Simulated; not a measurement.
## Molecular dynamics, with input and output: CH$_{6}$BClFP (part 1 of 3)

System: CH$_{6}$BClFP.
Method: RKS B3LYP-D4/def2-SVP.

It belongs to a series of runs on one base structure; here: dynamics from the highest image of the converged band. Figures and captions count atoms from 1; the log counts them from 0 in places.

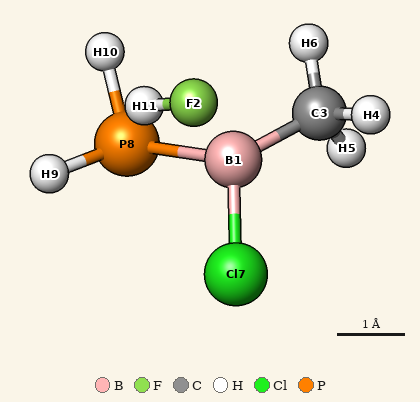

Figure 1. The input geometry (ball-and-stick view, seen at a tilt; atoms are numbered from 1 in the order of the input).

### The input
```yaml
crystal:
  periodic: [false, false, false]
  atoms:
    - { symbol: B, position_ang: [-0.08868, 0.295549, -0.074102] }
    - { symbol: F, position_ang: [-0.134993, -0.368256, 1.409865] }
    - { symbol: C, position_ang: [1.342072, 0.086126, -0.6892] }
    - { symbol: H, position_ang: [1.517376, -0.994608, -0.830619] }
    - { symbol: H, position_ang: [1.424978, 0.567366, -1.675872] }
    - { symbol: H, position_ang: [2.14753, 0.475452, -0.045392] }
    - { symbol: Cl, position_ang: [-1.554184, -0.265497, -0.9617] }
    - { symbol: P, position_ang: [-0.406254, 2.282203, 0.485604] }
    - { symbol: H, position_ang: [-1.613001, 2.319847, 1.240394] }
    - { symbol: H, position_ang: [0.496639, 2.604608, 1.54288] }
    - { symbol: H, position_ang: [-0.318183, 0.782511, 1.441643] }
basis:
  gaussian: { orbitals: def2-SVP }
hamiltonian:
  xc: b3lyp
  dispersion: d4
md:
  timestep: 0.5
  n_steps: 200
  ensemble: nve
  temperature: 100.0
  initial_velocities: maxwell_boltzmann
  seed: 11225
```

Run on 4 threads of Arm Neoverse V1, 24 GiB of memory available, shared host.

Run as:
```bash
dft run input.yaml --threads 4 --pin off --max-ram 5120MiB --backend cpu --events-out ev --progress --plain --runs-dir out
```

### Output
```
Engine: dft, aarch64-unknown-linux-gnu
Functional definition: B3LYP
  parameter a0 = 0.2
  parameter ax = 0.72
  parameter ac = 0.81
  exchange = (1 - a0 - ax)*slater_x + ax*b88_x + a0*exact_x
  correlation = (1 - ac)*vwn_rpa_c + ac*lyp_c
1153 factors; integrals over basis functions are off by at most 3.5e-4 eV
mean field evaluation 1: about -26325.4703 eV, gradient 4.8e1 eV
mean field evaluation 2: about -26322.6060 eV, gradient 5.9e1 eV
mean field evaluation 4: about -26330.7438 eV, gradient 3.3e0 eV
mean field evaluation 8: about -26330.7949 eV, gradient 4.5e-2 eV
mean field -26330.79489378 eV, -967.6388646927 hartree, gradient 3.2e-5 eV, S^2 0.000000; 0 other end points of the search recorded, 0 dependent functions left out
the calculation of the forces begins
reference -26330.79512728 eV, -967.6388732737 hartree; 29, 29 occupied and 79, 79 virtual orbitals, 1153 factors
md step     0: t =     0.00 fs  T =   100.0 K  F+E_penalty+E_count = -26331.23163492 eV  E_kin = 0.116334 eV  conserved = -26331.11530093 eV  (26 SCF iters)
these checks for a lower state are left out or cut short: starts, cluster_reference, orbital_swaps, neighbouring_geometries, increment
1153 factors; integrals over basis functions are off by at most 3.4e-4 eV
mean field evaluation 16: about -26330.7604 eV, gradient 5.9e-1 eV
mean field -26330.79164545 eV, -967.6387453185 hartree, gradient 1.1e-5 eV, S^2 0.000000; 0 other end points of the search recorded, 0 dependent functions left out
the calculation of the forces begins
reference -26330.79187891 eV, -967.6387538984 hartree; 29, 29 occupied and 79, 79 virtual orbitals, 1153 factors
md step     1: t =     0.50 fs  T =    97.2 K  F+E_penalty+E_count = -26331.22833809 eV  E_kin = 0.113087 eV  conserved = -26331.11525152 eV  (25 SCF iters)
[... from here on the SCF iterations and repeated set-up lines of each step are left out, up to the last step ...]
md step     2: t =     1.00 fs  T =    89.5 K  F+E_penalty+E_count = -26331.21920383 eV  E_kin = 0.104102 eV  conserved = -26331.11510215 eV  (25 SCF iters)
md step     3: t =     1.50 fs  T =    78.8 K  F+E_penalty+E_count = -26331.20658652 eV  E_kin = 0.091689 eV  conserved = -26331.11489792 eV  (25 SCF iters)
md step     4: t =     2.00 fs  T =    67.9 K  F+E_penalty+E_count = -26331.19368695 eV  E_kin = 0.078981 eV  conserved = -26331.11470560 eV  (24 SCF iters)
md step     5: t =     2.50 fs  T =    59.2 K  F+E_penalty+E_count = -26331.18351136 eV  E_kin = 0.068922 eV  conserved = -26331.11458950 eV  (24 SCF iters)
md step     6: t =     3.00 fs  T =    54.4 K  F+E_penalty+E_count = -26331.17787712 eV  E_kin = 0.063292 eV  conserved = -26331.11458481 eV  (24 SCF iters)
md step     7: t =     3.50 fs  T =    53.5 K  F+E_penalty+E_count = -26331.17686963 eV  E_kin = 0.062187 eV  conserved = -26331.11468279 eV  (24 SCF iters)
md step     8: t =     4.00 fs  T =    55.1 K  F+E_penalty+E_count = -26331.17897096 eV  E_kin = 0.064134 eV  conserved = -26331.11483693 eV  (24 SCF iters)
md step     9: t =     4.50 fs  T =    57.4 K  F+E_penalty+E_count = -26331.18177182 eV  E_kin = 0.066787 eV  conserved = -26331.11498514 eV  (24 SCF iters)
md step    10: t =     5.00 fs  T =    58.3 K  F+E_penalty+E_count = -26331.18293247 eV  E_kin = 0.067858 eV  conserved = -26331.11507475 eV  (24 SCF iters)
md step    11: t =     5.50 fs  T =    56.7 K  F+E_penalty+E_count = -26331.18100860 eV  E_kin = 0.065929 eV  conserved = -26331.11507984 eV  (25 SCF iters)
md step    12: t =     6.00 fs  T =    52.3 K  F+E_penalty+E_count = -26331.17587960 eV  E_kin = 0.060876 eV  conserved = -26331.11500319 eV  (25 SCF iters)
md step    13: t =     6.50 fs  T =    46.3 K  F+E_penalty+E_count = -26331.16871634 eV  E_kin = 0.053845 eV  conserved = -26331.11487177 eV  (24 SCF iters)
md step    14: t =     7.00 fs  T =    40.3 K  F+E_penalty+E_count = -26331.16156419 eV  E_kin = 0.046838 eV  conserved = -26331.11472622 eV  (25 SCF iters)
md step    15: t =     7.50 fs  T =    36.2 K  F+E_penalty+E_count = -26331.15670330 eV  E_kin = 0.042094 eV  conserved = -26331.11460907 eV  (25 SCF iters)
md step    16: t =     8.00 fs  T =    35.6 K  F+E_penalty+E_count = -26331.15597470 eV  E_kin = 0.041421 eV  conserved = -26331.11455343 eV  (25 SCF iters)
md step    17: t =     8.50 fs  T =    39.3 K  F+E_penalty+E_count = -26331.16025663 eV  E_kin = 0.045683 eV  conserved = -26331.11457395 eV  (25 SCF iters)
md step    18: t =     9.00 fs  T =    46.9 K  F+E_penalty+E_count = -26331.16923329 eV  E_kin = 0.054571 eV  conserved = -26331.11466245 eV  (25 SCF iters)
md step    19: t =     9.50 fs  T =    57.4 K  F+E_penalty+E_count = -26331.18151962 eV  E_kin = 0.066728 eV  conserved = -26331.11479157 eV  (25 SCF iters)
md step    20: t =    10.00 fs  T =    68.9 K  F+E_penalty+E_count = -26331.19509944 eV  E_kin = 0.080178 eV  conserved = -26331.11492138 eV  (25 SCF iters)
md step    21: t =    10.50 fs  T =    79.9 K  F+E_penalty+E_count = -26331.20795785 eV  E_kin = 0.092947 eV  conserved = -26331.11501053 eV  (27 SCF iters)
md step    22: t =    11.00 fs  T =    89.1 K  F+E_penalty+E_count = -26331.21873478 eV  E_kin = 0.103707 eV  conserved = -26331.11502785 eV  (31 SCF iters)
md step    23: t =    11.50 fs  T =    96.5 K  F+E_penalty+E_count = -26331.22721374 eV  E_kin = 0.112252 eV  conserved = -26331.11496208 eV  (31 SCF iters)
md step    24: t =    12.00 fs  T =   102.8 K  F+E_penalty+E_count = -26331.23447974 eV  E_kin = 0.119648 eV  conserved = -26331.11483132 eV  (31 SCF iters)
md step    25: t =    12.50 fs  T =   110.0 K  F+E_penalty+E_count = -26331.24263042 eV  E_kin = 0.127951 eV  conserved = -26331.11467985 eV  (30 SCF iters)
md step    26: t =    13.00 fs  T =   119.9 K  F+E_penalty+E_count = -26331.25407387 eV  E_kin = 0.139507 eV  conserved = -26331.11456680 eV  (31 SCF iters)
md step    27: t =    13.50 fs  T =   134.2 K  F+E_penalty+E_count = -26331.27061946 eV  E_kin = 0.156078 eV  conserved = -26331.11454172 eV  (31 SCF iters, 3 dispersion substeps)
md step    28: t =    14.00 fs  T =   153.1 K  F+E_penalty+E_count = -26331.29272467 eV  E_kin = 0.178103 eV  conserved = -26331.11462202 eV  (31 SCF iters, 3 dispersion substeps)
md step    29: t =    14.50 fs  T =   175.7 K  F+E_penalty+E_count = -26331.31923773 eV  E_kin = 0.204453 eV  conserved = -26331.11478444 eV  (30 SCF iters, 3 dispersion substeps)
md step    30: t =    15.00 fs  T =   200.1 K  F+E_penalty+E_count = -26331.34776172 eV  E_kin = 0.232785 eV  conserved = -26331.11497661 eV  (31 SCF iters, 3 dispersion substeps)
md step    31: t =    15.50 fs  T =   223.8 K  F+E_penalty+E_count = -26331.37546995 eV  E_kin = 0.260329 eV  conserved = -26331.11514052 eV  (30 SCF iters, 3 dispersion substeps)
md step    32: t =    16.00 fs  T =   244.8 K  F+E_penalty+E_count = -26331.40001621 eV  E_kin = 0.284782 eV  conserved = -26331.11523470 eV  (30 SCF iters, 3 dispersion substeps)
md step    33: t =    16.50 fs  T =   262.1 K  F+E_penalty+E_count = -26331.42019873 eV  E_kin = 0.304956 eV  conserved = -26331.11524311 eV  (30 SCF iters, 3 dispersion substeps)
md step    34: t =    17.00 fs  T =   276.0 K  F+E_penalty+E_count = -26331.43621574 eV  E_kin = 0.321041 eV  conserved = -26331.11517518 eV  (30 SCF iters, 3 dispersion substeps)
md step    35: t =    17.50 fs  T =   287.5 K  F+E_penalty+E_count = -26331.44952994 eV  E_kin = 0.334476 eV  conserved = -26331.11505344 eV  (30 SCF iters, 3 dispersion substeps)
md step    36: t =    18.00 fs  T =   298.8 K  F+E_penalty+E_count = -26331.46249448 eV  E_kin = 0.347590 eV  conserved = -26331.11490422 eV  (30 SCF iters, 3 dispersion substeps)
md step    37: t =    18.50 fs  T =   312.2 K  F+E_penalty+E_count = -26331.47789719 eV  E_kin = 0.363145 eV  conserved = -26331.11475221 eV  (30 SCF iters, 3 dispersion substeps)
md step    38: t =    19.00 fs  T =   330.0 K  F+E_penalty+E_count = -26331.49851952 eV  E_kin = 0.383898 eV  conserved = -26331.11462132 eV  (30 SCF iters, 3 dispersion substeps)
md step    39: t =    19.50 fs  T =   354.3 K  F+E_penalty+E_count = -26331.52671112 eV  E_kin = 0.412172 eV  conserved = -26331.11453955 eV  (27 SCF iters, 3 dispersion substeps)
md step    40: t =    20.00 fs  T =   386.3 K  F+E_penalty+E_count = -26331.56393134 eV  E_kin = 0.449393 eV  conserved = -26331.11453819 eV  (30 SCF iters, 3 dispersion substeps)
md step    41: t =    20.50 fs  T =   426.0 K  F+E_penalty+E_count = -26331.61028086 eV  E_kin = 0.495641 eV  conserved = -26331.11463987 eV  (30 SCF iters, 3 dispersion substeps)
md step    42: t =    21.00 fs  T =   472.2 K  F+E_penalty+E_count = -26331.66420470 eV  E_kin = 0.549366 eV  conserved = -26331.11483864 eV  (30 SCF iters, 3 dispersion substeps)
md step    43: t =    21.50 fs  T =   522.2 K  F+E_penalty+E_count = -26331.72264155 eV  E_kin = 0.607553 eV  conserved = -26331.11508814 eV  (30 SCF iters, 3 dispersion substeps)
md step    44: t =    22.00 fs  T =   572.9 K  F+E_penalty+E_count = -26331.78176131 eV  E_kin = 0.666446 eV  conserved = -26331.11531509 eV  (30 SCF iters, 3 dispersion substeps)
md step    45: t =    22.50 fs  T =   621.2 K  F+E_penalty+E_count = -26331.83808951 eV  E_kin = 0.722638 eV  conserved = -26331.11545176 eV  (30 SCF iters, 3 dispersion substeps)
md step    46: t =    23.00 fs  T =   665.4 K  F+E_penalty+E_count = -26331.88952733 eV  E_kin = 0.774058 eV  conserved = -26331.11546964 eV  (30 SCF iters, 3 dispersion substeps)
md step    47: t =    23.50 fs  T =   705.2 K  F+E_penalty+E_count = -26331.93577537 eV  E_kin = 0.820381 eV  conserved = -26331.11539414 eV  (29 SCF iters, 3 dispersion substeps)
md step    48: t =    24.00 fs  T =   741.6 K  F+E_penalty+E_count = -26331.97797635 eV  E_kin = 0.862693 eV  conserved = -26331.11528325 eV  (30 SCF iters, 3 dispersion substeps)
md step    49: t =    24.50 fs  T =   775.9 K  F+E_penalty+E_count = -26332.01784429 eV  E_kin = 0.902648 eV  conserved = -26331.11519623 eV  (30 SCF iters, 3 dispersion substeps)
md step    50: t =    25.00 fs  T =   809.4 K  F+E_penalty+E_count = -26332.05677766 eV  E_kin = 0.941615 eV  conserved = -26331.11516282 eV  (30 SCF iters, 3 dispersion substeps)
md step    51: t =    25.50 fs  T =   842.6 K  F+E_penalty+E_count = -26332.09540838 eV  E_kin = 0.980234 eV  conserved = -26331.11517484 eV  (30 SCF iters, 3 dispersion substeps)
md step    52: t =    26.00 fs  T =   875.5 K  F+E_penalty+E_count = -26332.13372249 eV  E_kin = 1.018525 eV  conserved = -26331.11519734 eV  (30 SCF iters, 3 dispersion substeps)
md step    53: t =    26.50 fs  T =   908.0 K  F+E_penalty+E_count = -26332.17156661 eV  E_kin = 1.056371 eV  conserved = -26331.11519609 eV  (30 SCF iters, 3 dispersion substeps)
md step    54: t =    27.00 fs  T =   940.4 K  F+E_penalty+E_count = -26332.20916776 eV  E_kin = 1.094013 eV  conserved = -26331.11515518 eV  (30 SCF iters, 3 dispersion substeps)
md step    55: t =    27.50 fs  T =   973.3 K  F+E_penalty+E_count = -26332.24736750 eV  E_kin = 1.132282 eV  conserved = -26331.11508548 eV  (30 SCF iters, 3 dispersion substeps)
md step    56: t =    28.00 fs  T =  1007.8 K  F+E_penalty+E_count = -26332.28744659 eV  E_kin = 1.172428 eV  conserved = -26331.11501825 eV  (30 SCF iters, 3 dispersion substeps)
md step    57: t =    28.50 fs  T =  1045.0 K  F+E_penalty+E_count = -26332.33063287 eV  E_kin = 1.215643 eV  conserved = -26331.11498975 eV  (30 SCF iters, 3 dispersion substeps)
md step    58: t =    29.00 fs  T =  1085.2 K  F+E_penalty+E_count = -26332.37752831 eV  E_kin = 1.262505 eV  conserved = -26331.11502353 eV  (27 SCF iters, 3 dispersion substeps)
md step    59: t =    29.50 fs  T =  1128.3 K  F+E_penalty+E_count = -26332.42772854 eV  E_kin = 1.312610 eV  conserved = -26331.11511846 eV  (30 SCF iters, 3 dispersion substeps)
md step    60: t =    30.00 fs  T =  1173.0 K  F+E_penalty+E_count = -26332.47982692 eV  E_kin = 1.364579 eV  conserved = -26331.11524768 eV  (30 SCF iters, 3 dispersion substeps)
md step    61: t =    30.50 fs  T =  1217.6 K  F+E_penalty+E_count = -26332.53182768 eV  E_kin = 1.416461 eV  conserved = -26331.11536696 eV  (29 SCF iters, 3 dispersion substeps)
md step    62: t =    31.00 fs  T =  1260.5 K  F+E_penalty+E_count = -26332.58181909 eV  E_kin = 1.466384 eV  conserved = -26331.11543502 eV  (29 SCF iters, 3 dispersion substeps)
md step    63: t =    31.50 fs  T =  1300.7 K  F+E_penalty+E_count = -26332.62861901 eV  E_kin = 1.513188 eV  conserved = -26331.11543102 eV  (30 SCF iters, 3 dispersion substeps)
md step    64: t =    32.00 fs  T =  1338.2 K  F+E_penalty+E_count = -26332.67211391 eV  E_kin = 1.556748 eV  conserved = -26331.11536568 eV  (30 SCF iters, 3 dispersion substeps)
md step    65: t =    32.50 fs  T =  1373.5 K  F+E_penalty+E_count = -26332.71313510 eV  E_kin = 1.597860 eV  conserved = -26331.11527510 eV  (29 SCF iters, 3 dispersion substeps)
md step    66: t =    33.00 fs  T =  1407.8 K  F+E_penalty+E_count = -26332.75293685 eV  E_kin = 1.637731 eV  conserved = -26331.11520633 eV  (30 SCF iters, 3 dispersion substeps)
md step    67: t =    33.50 fs  T =  1441.8 K  F+E_penalty+E_count = -26332.79250065 eV  E_kin = 1.677303 eV  conserved = -26331.11519762 eV  (30 SCF iters, 3 dispersion substeps)
md step    68: t =    34.00 fs  T =  1475.7 K  F+E_penalty+E_count = -26332.83195208 eV  E_kin = 1.716687 eV  conserved = -26331.11526531 eV  (30 SCF iters, 3 dispersion substeps)
md step    69: t =    34.50 fs  T =  1508.5 K  F+E_penalty+E_count = -26332.87028703 eV  E_kin = 1.754885 eV  conserved = -26331.11540247 eV  (30 SCF iters, 3 dispersion substeps)
md step    70: t =    35.00 fs  T =  1538.6 K  F+E_penalty+E_count = -26332.90544394 eV  E_kin = 1.789859 eV  conserved = -26331.11558481 eV  (30 SCF iters, 3 dispersion substeps)
md step    71: t =    35.50 fs  T =  1563.5 K  F+E_penalty+E_count = -26332.93465107 eV  E_kin = 1.818874 eV  conserved = -26331.11577703 eV  (30 SCF iters, 3 dispersion substeps)
md step    72: t =    36.00 fs  T =  1580.8 K  F+E_penalty+E_count = -26332.95496779 eV  E_kin = 1.839032 eV  conserved = -26331.11593617 eV  (30 SCF iters, 3 dispersion substeps)
md step    73: t =    36.50 fs  T =  1588.5 K  F+E_penalty+E_count = -26332.96396061 eV  E_kin = 1.847943 eV  conserved = -26331.11601740 eV  (30 SCF iters, 3 dispersion substeps)
md step    74: t =    37.00 fs  T =  1585.5 K  F+E_penalty+E_count = -26332.96041277 eV  E_kin = 1.844428 eV  conserved = -26331.11598524 eV  (30 SCF iters, 3 dispersion substeps)
md step    75: t =    37.50 fs  T =  1572.2 K  F+E_penalty+E_count = -26332.94488400 eV  E_kin = 1.829057 eV  conserved = -26331.11582685 eV  (30 SCF iters, 3 dispersion substeps)
md step    76: t =    38.00 fs  T =  1551.0 K  F+E_penalty+E_count = -26332.91990805 eV  E_kin = 1.804346 eV  conserved = -26331.11556178 eV  (30 SCF iters, 3 dispersion substeps)
md step    77: t =    38.50 fs  T =  1525.3 K  F+E_penalty+E_count = -26332.88968604 eV  E_kin = 1.774446 eV  conserved = -26331.11524019 eV  (27 SCF iters, 3 dispersion substeps)
md step    78: t =    39.00 fs  T =  1499.5 K  F+E_penalty+E_count = -26332.85930461 eV  E_kin = 1.744377 eV  conserved = -26331.11492754 eV  (30 SCF iters, 3 dispersion substeps)
md step    79: t =    39.50 fs  T =  1477.7 K  F+E_penalty+E_count = -26332.83370049 eV  E_kin = 1.719014 eV  conserved = -26331.11468685 eV  (29 SCF iters, 3 dispersion substeps)
md step    80: t =    40.00 fs  T =  1463.1 K  F+E_penalty+E_count = -26332.81668218 eV  E_kin = 1.702126 eV  conserved = -26331.11455634 eV  (31 SCF iters, 3 dispersion substeps)
md step    81: t =    40.50 fs  T =  1457.7 K  F+E_penalty+E_count = -26332.81030914 eV  E_kin = 1.695765 eV  conserved = -26331.11454452 eV  (31 SCF iters, 3 dispersion substeps)
md step    82: t =    41.00 fs  T =  1461.4 K  F+E_penalty+E_count = -26332.81474354 eV  E_kin = 1.700111 eV  conserved = -26331.11463284 eV  (31 SCF iters, 3 dispersion substeps)
md step    83: t =    41.50 fs  T =  1473.1 K  F+E_penalty+E_count = -26332.82851959 eV  E_kin = 1.713731 eV  conserved = -26331.11478902 eV  (30 SCF iters, 3 dispersion substeps)
md step    84: t =    42.00 fs  T =  1490.6 K  F+E_penalty+E_count = -26332.84904881 eV  E_kin = 1.734071 eV  conserved = -26331.11497744 eV  (31 SCF iters, 3 dispersion substeps)
md step    85: t =    42.50 fs  T =  1511.2 K  F+E_penalty+E_count = -26332.87319360 eV  E_kin = 1.758029 eV  conserved = -26331.11516439 eV  (31 SCF iters, 3 dispersion substeps)
md step    86: t =    43.00 fs  T =  1532.2 K  F+E_penalty+E_count = -26332.89781745 eV  E_kin = 1.782497 eV  conserved = -26331.11532065 eV  (31 SCF iters, 3 dispersion substeps)
md step    87: t =    43.50 fs  T =  1551.4 K  F+E_penalty+E_count = -26332.92027841 eV  E_kin = 1.804859 eV  conserved = -26331.11541936 eV  (31 SCF iters, 3 dispersion substeps)
md step    88: t =    44.00 fs  T =  1567.4 K  F+E_penalty+E_count = -26332.93885510 eV  E_kin = 1.823414 eV  conserved = -26331.11544082 eV  (31 SCF iters, 3 dispersion substeps)
```

Run time: the B3LYP-D4/def2-SVP dynamics run behind this (11 atoms in its input) took 5.7 min of wall time on 4 threads of Arm Neoverse V1. The machine was shared, and the program was a development build.
